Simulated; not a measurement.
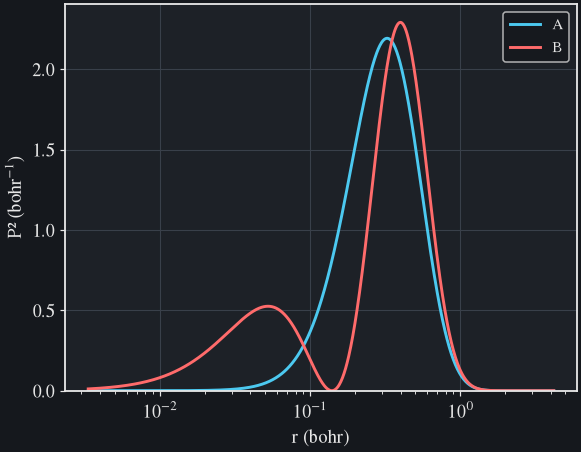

The phosphorus ion P⁷⁺; electrons: 1s1.5 2s2 2p4.5 (1s: 1 up, 0.5 down, 2p: 3 up, 1.5 down). All numbers are computed, not measured: non-relativistic Kohn-Sham, PBEsol, spin-polarised, spherical densities, point nucleus (the in-house radial solver).

The plot shows the radial probability densities P² of 2p up and 2s up.

> Which curve belongs to which orbital?

A is 2p up; B is 2s up. 2p up: outer maximum at 0.326 bohr, ⟨r⟩ = 0.429 bohr, 0 nodes, eigenvalue −302.5 eV; 2s up: outer maximum at 0.399 bohr, ⟨r⟩ = 0.482 bohr, 1 node, eigenvalue −344.5 eV.

Timing: the run behind this took 0.11 s of wall time on one thread of Arm Neoverse N1. The host was shared with other jobs.
